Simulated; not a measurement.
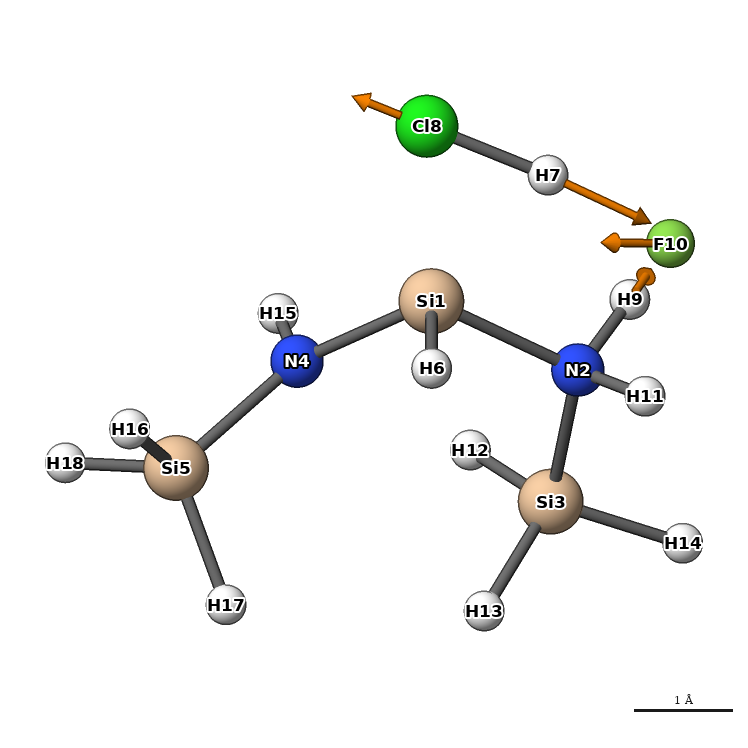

Arrows show the forces on the atoms, 0.7 Å of arrow for 1 eV/Å; forces under a tenth of the largest aren't drawn. The species is neutral and a spin doublet. Level of theory: PBE0-D4/def2-SVP.

On which atom is the force largest, and how large is it?

Answer. On H7: 1.41 eV/Å.

Along which bond is the force strongest?

Answer. H7–Cl8, now 1.357 Å: the forces push its atoms apart, so a first step downhill lengthens it.

Timing: the PBE0-D4/def2-SVP run behind this (18 atoms in its input) needed 3.8 min on one NVIDIA H100 GPU, with 4 threads of AMD EPYC 7R13. The host and GPU were shared, so the time is rough. The program was a development build.
